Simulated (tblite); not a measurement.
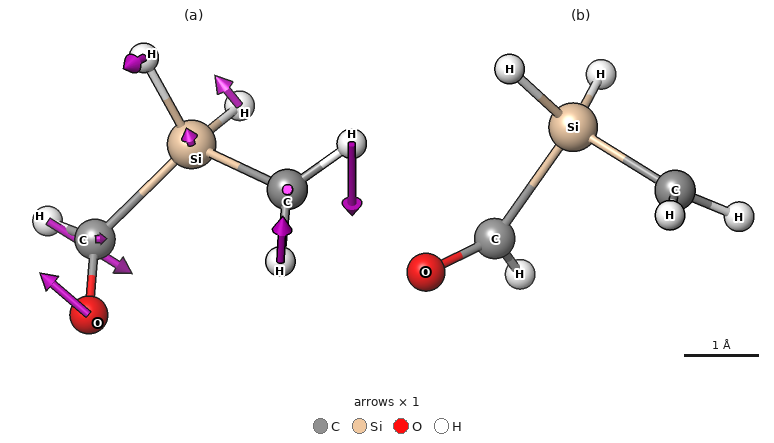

The structure of C₂H₅OSi (multiplicity 2) before (left) and after (right) a relaxation, at one scale. The purple arrows give the displacements, at their true length.

The picture is a ball-and-stick view, seen at a tilt.

Computed with GFN2-xTB geometry optimisation, gas phase in tblite 0.8.0. 

### Summarise the run.

An H atom moves most after the best rigid fit: 1.37 Å. Largest moves by element: H 1.37 Å, O 0.89 Å, Si 0.28 Å, C 0.17 Å. Among the contacts that change: C–Si 1.894 → 1.945 Å, H–Si 1.487 → 1.465 Å, C–Si 1.805 → 1.823 Å, C–O 1.212 → 1.198 Å. Bond angles that change, for instance: C–Si–C 114.9° → 101.3°, H–Si–H 105.3° → 113.0°, C–Si–H 108.0° → 114.5°. Among other motions, groups turn about C–Si by about 80°. After 127 geometry steps the energy has fallen by 23.7 kJ/mol.

Timing: the GFN2-xTB geometry optimisation behind this (9 atoms in its input) needed 0.5 s of wall time on one thread of Arm Neoverse V1, with a peak memory of 0.17 GiB. The host was shared with other jobs, which can slow a run.
